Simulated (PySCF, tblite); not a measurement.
**C5H11AsO2Si: geometry, infrared bands and NMR shifts**

Aim: predict the infrared bands and NMR shifts of C5H11AsO2Si (`C=C[C@@H](C=O)[Si@H]([AsH2])OC`).

Programs: tblite 0.8.0 and PySCF 2.14.0, with density-fitted response routines of our own. Each step states its level of theory. These are calculated values for one molecule in the gas phase, unless marked as measured. Atoms are numbered from 0 throughout.

## Step 1: Starting geometry

20 atoms, charge 0, multiplicity 1; geometry from: force field or distance geometry start.

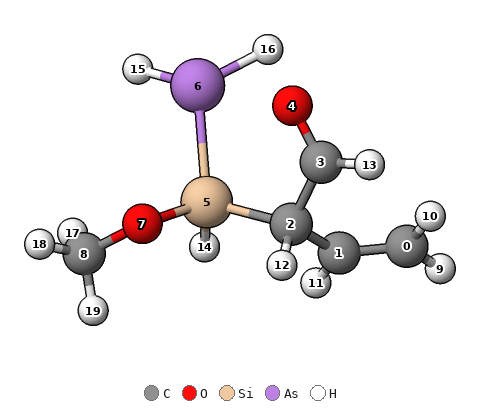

The starting geometry (carbon grey, oxygen red, silicon light orange, arsenic purple, hydrogen white), atoms numbered.

## Step 2: Relaxing the molecule with GFN2-xTB

What the job is given:

```
{"job": {"kind": "relax", "xc": "GFN2-xTB", "basis": "xTB"}, "charge": 0, "multiplicity": 1}
C     -3.104300    -0.137800     0.755300
C     -1.814300    -0.263300     0.893900
C     -0.868100    -0.669300    -0.181200
C     -1.390800    -0.356300    -1.548000
O     -0.790800     0.386700    -2.303900
Si     0.770700     0.182400     0.128500
As     1.043000     2.082800    -1.144100
O      1.985100    -0.935700    -0.267200
C      3.076400    -0.928800     0.590000
H     -3.765400     0.155400     1.575700
H     -3.529100    -0.335500    -0.241500
H     -1.390600    -0.080600     1.873500
H     -0.725100    -1.760500    -0.110800
H     -2.318600    -0.785100    -1.938600
H      0.773700     0.491500     1.592200
H      2.203900     2.981600    -0.668900
H     -0.272600     2.822500    -1.482600
H      3.316100     0.068300     0.992600
H      3.938800    -1.315400     0.032400
H      2.856800    -1.592300     1.449700
```

Launch:

```console
OMP_NUM_THREADS=1 python probes_run.py task.json out
```

The driver reads the jobs from task.json and runs them one after another.

Log:

```text
step      E/eV     max force
  0    -774.90047    2.824
  1    -775.16064    2.579
  2    -775.53026    2.059
  3    -775.82992    1.705
  4    -775.99475    1.097
  5    -776.07405    0.852
  6    -776.14771    0.809
  7    -776.19768    0.524
  8    -776.21893    0.394
  9    -776.23784    0.306
 10    -776.25037    0.319
 11    -776.26671    0.307
 12    -776.28061    0.291
 13    -776.29241    0.347
 14    -776.30162    0.328
 15    -776.31141    0.283
 16    -776.32106    0.275
 17    -776.32845    0.164
 18    -776.33261    0.116
 19    -776.33508    0.099
 20    -776.33747    0.122
 21    -776.34052    0.153
 22    -776.34466    0.180
 23    -776.34999    0.216
 24    -776.35597    0.172
 25    -776.36160    0.173
 26    -776.36625    0.137
 27    -776.37023    0.151
 28    -776.37409    0.141
 29    -776.37786    0.155
 30    -776.38220    0.177
 31    -776.38787    0.175
 32    -776.39499    0.251
 33    -776.40328    0.235
 34    -776.41210    0.234
 35    -776.42062    0.228
 36    -776.42832    0.182
 37    -776.43224    0.269
 38    -776.43633    0.276
 39    -776.44157    0.133
 40    -776.44745    0.125
 41    -776.45291    0.159
 42    -776.45826    0.190
 43    -776.46409    0.206
 44    -776.47021    0.172
 45    -776.47516    0.164
 46    -776.47968    0.222
 47    -776.48459    0.160
 48    -776.49149    0.166
 49    -776.49535    0.219
 50    -776.50168    0.261
 51    -776.50722    0.209
 52    -776.51229    0.164
 53    -776.51592    0.175
 54    -776.51828    0.192
 55    -776.52252    0.167
 56    -776.52707    0.133
 57    -776.53041    0.124
 58    -776.53247    0.103
 59    -776.53465    0.104
 60    -776.53755    0.135
 61    -776.54003    0.116
 62    -776.54232    0.099
 63    -776.54487    0.114
 64    -776.54789    0.137
 65    -776.55096    0.124
 66    -776.55351    0.106
 67    -776.55547    0.100
 68    -776.55718    0.089
 69    -776.55873    0.090
 70    -776.56010    0.087
 71    -776.56137    0.093
 72    -776.56285    0.083
 73    -776.56448    0.108
 74    -776.56695    0.124
 75    -776.56992    0.146
 76    -776.57275    0.117
 77    -776.57497    0.095
 78    -776.57683    0.086
 79    -776.57851    0.089
 80    -776.57990    0.094
 81    -776.58076    0.103
 82    -776.58158    0.105
 83    -776.58236    0.113
 84    -776.58352    0.087
 85    -776.58456    0.075
 86    -776.58577    0.066
 87    -776.58675    0.092
 88    -776.58784    0.078
 89    -776.58916    0.297
 90    -776.59078    0.108
 91    -776.59269    0.084
 92    -776.59397    0.095
 93    -776.59468    0.108
 94    -776.59577    0.097
 95    -776.59754    0.082
 96    -776.59825    0.066
 97    -776.59968    0.092
 98    -776.60146    0.134
 99    -776.60377    0.145
100    -776.60694    0.182
101    -776.61045    0.137
102    -776.61508    0.137
103    -776.61701    0.098
104    -776.61861    0.109
105    -776.61917    0.166
106    -776.62043    0.104
107    -776.62121    0.080
108    -776.62204    0.070
109    -776.62287    0.072
110    -776.62370    0.078
111    -776.62447    0.057
112    -776.62512    0.042
113    -776.62551    0.047
114    -776.62585    0.051
115    -776.62615    0.043
116    -776.62640    0.051
117    -776.62658    0.039
118    -776.62672    0.033
119    -776.62688    0.039
120    -776.62710    0.050
121    -776.62736    0.056
122    -776.62766    0.042
123    -776.62797    0.050
124    -776.62828    0.041
125    -776.62854    0.035
126    -776.62875    0.035
127    -776.62894    0.033
128    -776.62912    0.031
129    -776.62932    0.032
130    -776.62956    0.035
131    -776.62987    0.048
132    -776.63031    0.063
133    -776.63082    0.051
134    -776.63131    0.049
135    -776.63175    0.051
136    -776.63224    0.062
137    -776.63285    0.092
138    -776.63358    0.083
139    -776.63426    0.095
140    -776.63515    0.075
141    -776.63611    0.078
142    -776.63729    0.116
143    -776.63901    0.120
144    -776.64061    0.112
145    -776.64193    0.184
146    -776.64323    0.122
147    -776.64460    0.111
148    -776.64666    0.147
149    -776.64811    0.121
150    -776.65039    0.139
151    -776.65269    0.093
152    -776.65347    0.167
153    -776.65493    0.079
154    -776.65594    0.067
155    -776.65762    0.102
156    -776.65843    0.068
157    -776.65918    0.055
158    -776.66044    0.070
159    -776.66097    0.067
160    -776.66178    0.064
161    -776.66258    0.051
162    -776.66320    0.060
163    -776.66395    0.054
164    -776.66460    0.091
165    -776.66511    0.050
166    -776.66554    0.050
167    -776.66603    0.063
168    -776.66712    0.103
169    -776.66854    0.120
170    -776.67025    0.083
171    -776.67169    0.082
172    -776.67243    0.103
173    -776.67283    0.164
174    -776.67407    0.071
175    -776.67515    0.048
176    -776.67636    0.093
177    -776.67741    0.088
178    -776.67846    0.093
179    -776.67967    0.085
180    -776.68088    0.066
181    -776.68180    0.093
182    -776.68243    0.120
183    -776.68349    0.068
184    -776.68494    0.059
185    -776.68593    0.082
186    -776.68713    0.085
187    -776.68824    0.067
188    -776.68949    0.113
189    -776.69031    0.084
190    -776.69125    0.079
191    -776.69235    0.079
192    -776.69338    0.074
193    -776.69451    0.086
194    -776.69570    0.099
195    -776.69700    0.097
196    -776.69829    0.094
197    -776.70008    0.082
198    -776.70111    0.077
199    -776.70259    0.072
200    -776.70386    0.092
201    -776.70568    0.095
202    -776.70761    0.118
203    -776.70962    0.129
204    -776.71176    0.106
205    -776.71408    0.129
206    -776.71562    0.110
207    -776.71759    0.106
208    -776.71886    0.093
209    -776.71924    0.106
210    -776.71984    0.084
211    -776.72013    0.043
212    -776.72032    0.038
213    -776.72067    0.037
214    -776.72100    0.047
215    -776.72140    0.052
216    -776.72183    0.037
217    -776.72227    0.055
218    -776.72266    0.060
219    -776.72302    0.045
220    -776.72337    0.040
221    -776.72373    0.035
222    -776.72406    0.037
223    -776.72438    0.037
224    -776.72482    0.056
225    -776.72530    0.058
226    -776.72575    0.043
227    -776.72616    0.040
228    -776.72651    0.038
229    -776.72686    0.043
230    -776.72723    0.049
231    -776.72771    0.054
232    -776.72814    0.057
233    -776.72852    0.048
234    -776.72888    0.049
235    -776.72923    0.043
236    -776.72964    0.053
237    -776.73011    0.072
238    -776.73058    0.059
239    -776.73101    0.064
240    -776.73144    0.049
241    -776.73188    0.049
242    -776.73228    0.049
243    -776.73265    0.041
244    -776.73311    0.052
245    -776.73362    0.055
246    -776.73414    0.048
247    -776.73454    0.042
248    -776.73485    0.038
249    -776.73509    0.036
250    -776.73533    0.035
251    -776.73546    0.031
252    -776.73559    0.031
253    -776.73572    0.026
254    -776.73583    0.024
255    -776.73592    0.026
256    -776.73603    0.029
257    -776.73618    0.031
258    -776.73637    0.034
259    -776.73658    0.034
260    -776.73685    0.030
261    -776.73721    0.044
262    -776.73766    0.051
263    -776.73812    0.053
264    -776.73843    0.064
265    -776.73864    0.035
266    -776.73884    0.029
267    -776.73912    0.036
268    -776.73933    0.036
269    -776.73946    0.021
270    -776.73953    0.020
271    -776.73958    0.016
272    -776.73966    0.024
273    -776.73975    0.032
274    -776.73986    0.029
275    -776.73998    0.026
276    -776.74009    0.025
277    -776.74023    0.027
278    -776.74041    0.044
279    -776.74064    0.046
280    -776.74082    0.043
281    -776.74103    0.032
282    -776.74121    0.027
283    -776.74160    0.034
284    -776.74186    0.047
285    -776.74227    0.052
286    -776.74253    0.039
287    -776.74275    0.024
288    -776.74293    0.026
289    -776.74313    0.031
290    -776.74326    0.030
291    -776.74342    0.029
292    -776.74356    0.031
293    -776.74371    0.030
294    -776.74381    0.023
295    -776.74388    0.018
296    -776.74391    0.014
297    -776.74393    0.008
```

Relaxation path: (not every step is listed)

```tsv
step	energy from step 0 (eV)	largest force (eV/Å)
0	0.0000	2.8236
1	-0.2602	2.5788
2	-0.6298	2.0587
3	-0.9294	1.7046
4	-1.0943	1.0966
5	-1.1736	0.8519
6	-1.2472	0.8090
7	-1.2972	0.5238
8	-1.3185	0.3943
36	-1.5278	0.1823
64	-1.6474	0.1372
92	-1.6935	0.0947
120	-1.7266	0.0499
148	-1.7462	0.1467
176	-1.7759	0.0927
204	-1.8113	0.1057
232	-1.8277	0.0570
260	-1.8364	0.0305
288	-1.8425	0.0255
292	-1.8431	0.0313
293	-1.8432	0.0296
294	-1.8433	0.0227
295	-1.8434	0.0179
296	-1.8434	0.0139
297	-1.8435	0.0077
```

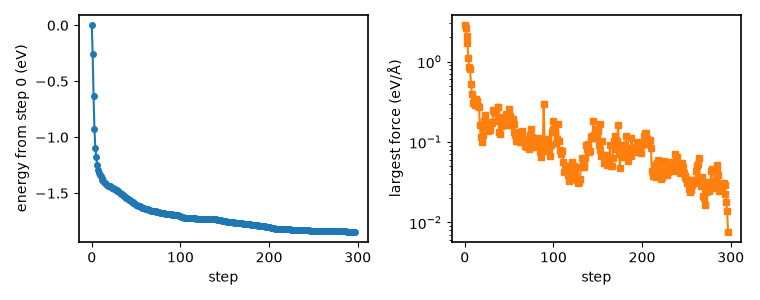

Energy and force, step by step.

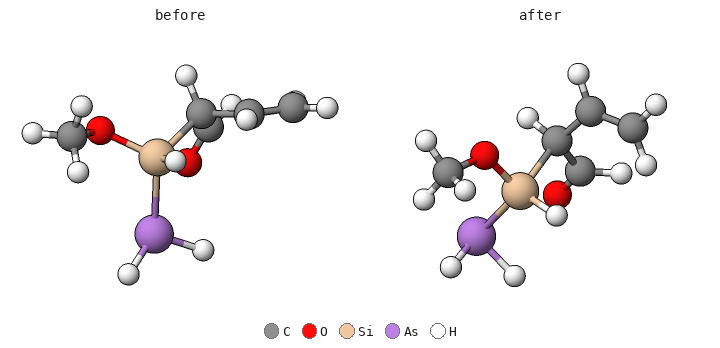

The geometry before (left) and after (right).

Distances of close pairs at the start and the end, largest changes first:

```tsv
bond	before (Å)	after (Å)	change (Å)
C2–Si5	1.873	1.946	+0.074
Si5–O7	1.697	1.628	-0.069
As6–H16	1.547	1.488	-0.059
C2–C3	1.496	1.459	-0.038
C0–H10	1.101	1.078	-0.024
As6–H15	1.543	1.520	-0.023
C0–C1	1.303	1.324	+0.020
C0–H9	1.094	1.076	-0.018
```

The end geometry stands in the next job.

## Step 3: Infrared spectrum with GFN2-xTB

What the job is given:

```
{"job": {"kind": "ir", "xc": "GFN2-xTB", "basis": "xTB"}, "charge": 0, "multiplicity": 1}
C     -2.545469    -0.378938     1.344113
C     -1.767106    -1.145458     0.596884
C     -1.002554    -0.680122    -0.579302
C     -1.692634     0.217325    -1.499051
O     -1.220952     0.616678    -2.543818
Si     0.542280     0.401293    -0.097196
As     1.443685     1.158733    -2.088831
O      1.463804    -0.731044     0.624193
C      2.748936    -0.507995     1.117072
H     -3.083598    -0.771886     2.189103
H     -2.680403     0.670922     1.142606
H     -1.641470    -2.188872     0.852097
H     -0.560156    -1.508038    -1.134992
H     -2.682897     0.579798    -1.168629
H      0.073625     1.351193     0.936587
H      2.606389     1.829430    -1.375280
H      0.722408     2.460095    -2.063192
H      3.371832    -0.017263     0.361691
H      3.186594    -1.471414     1.377469
H      2.712538     0.126240     2.005440
```

Log:

```text
mode    cm-1     km/mol
  1      33.4      0.19
  2      73.9      2.88
  3      99.4      0.41
  4     110.7      2.09
  5     112.4      2.22
  6     120.6      1.17
  7     166.7     15.67
  8     173.5      5.47
  9     195.8      4.62
 10     199.3      8.39
 11     241.1      2.69
 12     272.2     20.51
 13     294.5      7.75
 14     385.1      9.46
 15     466.6     12.10
 16     559.8     72.30
 17     593.3     75.23
 18     623.4      5.76
 19     644.6     30.48
 20     669.6    242.08
 21     694.6     18.86
 22     715.1     57.41
 23     777.7    119.86
 24     877.6      4.45
 25     893.7     90.60
 26     990.0     96.31
 27    1007.4     38.88
 28    1021.7     69.55
 29    1030.2    155.84
 30    1047.8     12.31
 31    1125.5    117.99
 32    1133.1      5.31
 33    1141.0     38.62
 34    1150.1     67.54
 35    1290.1     15.53
 36    1300.0      7.69
 37    1374.2     16.43
 38    1414.1      1.81
 39    1415.6      4.85
 40    1474.7      4.32
 41    1483.4      3.24
 42    1690.6    337.98
 43    1696.1     84.43
 44    1810.9    755.95
 45    2008.1    458.19
 46    2104.9    345.54
 47    2784.3     99.50
 48    2919.0     39.22
 49    2959.5     24.05
 50    2961.5     30.37
 51    2999.9     16.88
 52    3063.0     24.50
 53    3102.0     25.55
 54    3130.2     48.17
```

Hardware: 1 thread of Arm Neoverse N1, shared host.

Which atoms move in the most intense modes:

```tsv
cm⁻¹	km/mol	atoms
670	242.1	H14 55 %, H15 26 %
778	119.9	Si5 42 %, O7 30 %, C8 16 %
1030	155.8	H16 48 %, H15 47 %
1126	118.0	O7 36 %, C8 33 %, H17 17 %
1691	338.0	C3 39 %, O4 23 %, C1 18 %, C0 15 %
1811	756.0	H15 98 %
2008	458.2	H16 98 %
2105	345.5	H14 96 %
```

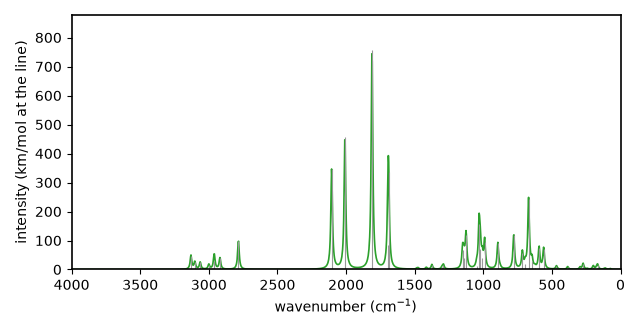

The infrared spectrum from these modes, unscaled. Lines are broadened to a width of 14 cm⁻¹ (Lorentzian).

## Step 4: NMR shieldings: PBE0/pcSseg-1

Settings changed since step 3:

```diff
@@ -1,2 +1,2 @@
-{"job": {"kind": "ir", "xc": "GFN2-xTB", "basis": "xTB"}, "charge": 0, "multiplicity": 1}
+{"job": {"kind": "nmr", "xc": "PBE0", "basis": "pcSseg-1"}, "charge": 0, "multiplicity": 1}
 C     -2.545469    -0.378938     1.344113
```

Method: GIAO PBE0/pcSseg-1 NMR shielding, non-relativistic, gas phase.

Log:

```text
coarse grid: 77200 points
cycle   1  E = -2871.6777005170  dE =  4.633e-01  |g| = 1.193e+00  |ddm| = 4.139e+00
cycle   2  E = -2871.1564673696  dE =  5.212e-01  |g| = 1.964e+00  |ddm| = 2.966e+00
cycle   3  E = -2871.8576551167  dE = -7.012e-01  |g| = 3.803e-01  |ddm| = 2.420e+00
cycle   4  E = -2871.8808540589  dE = -2.320e-02  |g| = 1.339e-01  |ddm| = 3.814e-01
cycle   5  E = -2871.8837860430  dE = -2.932e-03  |g| = 4.906e-02  |ddm| = 1.667e-01
cycle   6  E = -2871.8842108422  dE = -4.248e-04  |g| = 9.352e-03  |ddm| = 4.967e-02
cycle   7  E = -2871.8842294275  dE = -1.859e-05  |g| = 2.460e-03  |ddm| = 1.104e-02
cycle   8  E = -2871.8842307203  dE = -1.293e-06  |g| = 1.073e-03  |ddm| = 3.387e-03
final grid: 162552 points
cycle   9  E = -2871.8841226921  dE =  4.421e-07  |g| = 1.970e-03  |ddm| = 4.949e-03
cycle  10  E = -2871.8841202830  dE =  2.409e-06  |g| = 3.734e-03  |ddm| = 4.766e-03
cycle  11  E = -2871.8841236463  dE = -3.363e-06  |g| = 3.103e-04  |ddm| = 3.197e-03
cycle  12  E = -2871.8841236649  dE = -1.861e-08  |g| = 4.144e-05  |ddm| = 2.798e-04
cycle  13  E = -2871.8841236653  dE = -3.793e-10  |g| = 1.082e-05  |ddm| = 4.853e-05
converged SCF energy = -2871.8841236653

GIAO shielding tensors (ppm)
atom      isotropic    diamagn.    paramagn.     s11        s22        s33       span
  0 C       67.352     256.041    -188.689    -42.214     74.427    169.842    212.056
  1 C       44.759     254.938    -210.179    -82.786     54.381    162.681    245.468
  2 C      127.335     260.784    -133.449     91.880    143.056    147.070     55.191
  3 C      -24.647     251.719    -276.366   -106.321    -49.923     82.301    188.622
  4 O     -332.634     402.132    -734.766   -945.788   -400.808    348.694   1294.482
  5 Si     300.181     882.275    -582.094    237.749    314.401    348.393    110.644
  6 As    1995.135    2880.591    -885.455   1915.442   1976.025   2093.939    178.497
  7 O      320.066     401.146     -81.080    255.712    348.987    355.500     99.788
  8 C      132.572     241.896    -109.325    105.271    108.051    184.393     79.121
  9 H       26.160      28.803      -2.643     23.597     25.265     29.617      6.020
 10 H       26.137      33.418      -7.281     22.468     25.894     30.049      7.581
 11 H       25.023      31.342      -6.319     22.662     24.613     27.795      5.133
 12 H       28.294      34.342      -6.048     24.936     27.692     32.254      7.318
 13 H       21.926      30.457      -8.531     19.723     21.446     24.608      4.885
 14 H       26.035      31.986      -5.951     23.264     24.302     30.540      7.276
 15 H       29.796      30.487      -0.691     22.120     25.040     42.227     20.107
 16 H       30.214      31.267      -1.054     22.661     25.072     42.909     20.248
 17 H       28.090      28.931      -0.842     22.561     28.020     33.688     11.128
 18 H       27.690      27.836      -0.145     23.288     25.128     34.655     11.367
 19 H       28.064      28.575      -0.511     24.015     25.318     34.860     10.845
```

Run time: 1.9 min. Hardware: 1 thread of Arm Neoverse N1, shared host; peak memory 1.1 GiB.

The references, computed at this level on geometries of the same kind, shield at (ppm): ¹H TMS 31.72, ¹³C TMS 186.9, ²⁹Si TMS 349.2, ¹⁷O H2O 336.1, ⁷⁵As AsH3 1989. Their shielding less the atom's gives the shift. The references are single molecules in the gas phase, so shifts against H2O, NH3, PH3, H3PO4 or CFCl3 are not on the usual liquid scales and can be off by tens of ppm. Shifts against hydride references such as AlH4− lie on their own scale. Atoms listed in one row are averaged.

```tsv
atoms	environment	σ (ppm)	δ (ppm)
C3	aldehyde carbonyl carbon	-24.6	211.6
C1	alkene CH	44.8	142.2
C0	terminal =CH2 carbon	67.4	119.6
C2	sp3 CH bonded to Si, α to a carbonyl	127.3	59.6
C8	methyl carbon bonded to O	132.6	54.4
H13	hydrogen on an aldehyde carbonyl carbon	21.93	9.79
H11	hydrogen on an alkene CH	25.02	6.69
H14	hydrogen on a silicon bonded to C, As, O	26.04	5.68
H10	hydrogen on a terminal =CH2 carbon	26.14	5.58
H9	hydrogen on a terminal =CH2 carbon	26.16	5.56
H17, H18, H19	hydrogen on a methyl carbon bonded to O	27.95	3.77
H12	hydrogen on an sp3 CH bonded to Si, α to a carbonyl	28.29	3.42
H15, H16	hydrogen on an arsenic bonded to Si	30.00	1.71
O4	aldehyde oxygen	-332.6	668.7
O7	oxygen bonded to C, Si	320.1	16.0
Si5	silicon bonded to C, As, O, H	300.2	49.0
As6	arsenic bonded to Si, 2 H	1995	-6
```

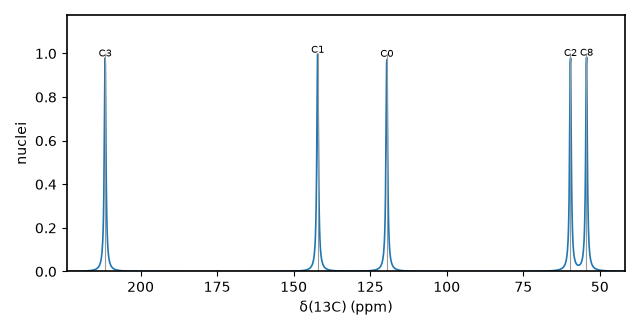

¹³C lines at the computed shifts, without couplings. Lines are broadened to a width of 0.63 ppm (Lorentzian).

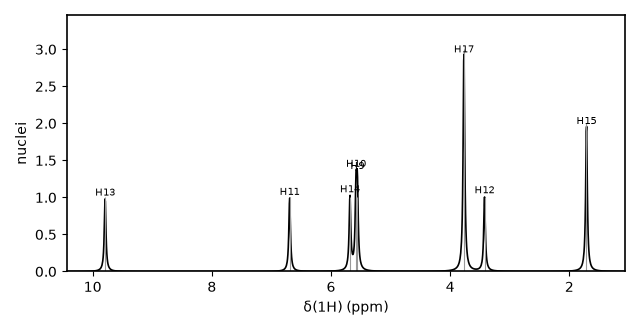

¹H lines at the computed shifts, without couplings. Lines are broadened to a width of 0.03 ppm (Lorentzian).

The run also stored atomic charges by several schemes (e):

```tsv
atoms	Mulliken	IAO	Hirshfeld	ESP fit
C0	-0.17	-0.34	-0.11	-0.39
C1	-0.15	-0.13	-0.04	-0.20
C2	-0.57	-0.43	-0.12	-0.20
C3	0.30	0.26	0.12	0.44
O4	-0.39	-0.42	-0.21	-0.44
Si5	0.97	0.96	0.35	0.34
As6	-0.33	-0.02	0.04	-0.14
O7	-0.63	-0.63	-0.22	-0.24
C8	-0.01	-0.20	-0.03	-0.24
```

Hirshfeld charges:

C0 -0.11; C1 -0.04; C2 -0.12; C3 0.12; O4 -0.21; Si5 0.35; As6 0.04; O7 -0.22; C8 -0.03; H9 0.05; H10 0.04; H11 0.05; H12 0.06; H13 0.04; H14 -0.08; H15 -0.05; H16 -0.02; H17 0.04; H18 0.05; H19 0.04

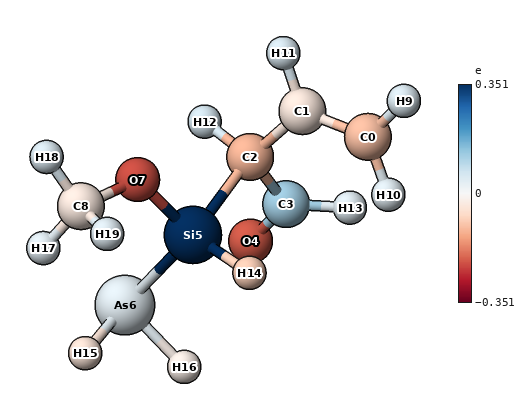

Hirshfeld charges, as colours on the atoms.

Mayer bond orders: C0–C1 1.95, C1–C2 1.04, C2–C3 1.00, C3–O4 1.90, C2–Si5 0.74, Si5–As6 0.93, Si5–O7 1.00, O7–C8 0.90.

## Step 5: Summary of results

```
                                                              quantity                                               value
                             strongest single infrared mode (GFN2-xTB)                               1811 cm⁻¹, 756 km/mol
                                          zero-point energy (GFN2-xTB)                                       89.5 kcal/mol
                                ¹³C shifts against TMS (PBE0/pcSseg-1)                 211.6, 142.2, 119.6, 59.6, 54.4 ppm
¹H shifts against TMS (PBE0/pcSseg-1, means over atoms taken as alike)  9.79, 6.69, 5.68, 5.58, 5.56, 3.77, 3.42, 1.71 ppm
                                ¹⁷O shifts against H2O (PBE0/pcSseg-1)                                     668.7, 16.0 ppm
                               ²⁹Si shifts against TMS (PBE0/pcSseg-1)                                            49.0 ppm
                              ⁷⁵As shifts against AsH3 (PBE0/pcSseg-1)                                              -6 ppm
```

What this shows: Relaxing lowered the energy by 1.843 eV in 297 steps; the close pair that moved most is C2–Si5, from 1.873 to 1.946 Å. All 54 modes are real, so the xTB geometry is a minimum. The strongest single mode, at 1811 cm⁻¹, moves mainly H15. GFN2-xTB is a fitted tight-binding method: band positions and strengths are rough. Its intensities can rank the bands wrongly. C3 (aldehyde carbonyl carbon) lies farthest downfield among carbon, at 211.6 ppm; the double bond to the heteroatom, with no lone-pair donor beside it, deshields it most. H13 (hydrogen on an aldehyde carbonyl carbon) lies farthest downfield among hydrogen, at 9.79 ppm; the C=O anisotropy and electron withdrawal place aldehyde protons far downfield. At PBE0/pcSseg-1: Shielding is most anisotropic at O4 (span 1294 ppm, paramagnetic term -735 ppm). Spin-orbit coupling is left out, which matters for shieldings and couplings at and beside the heavy atoms.
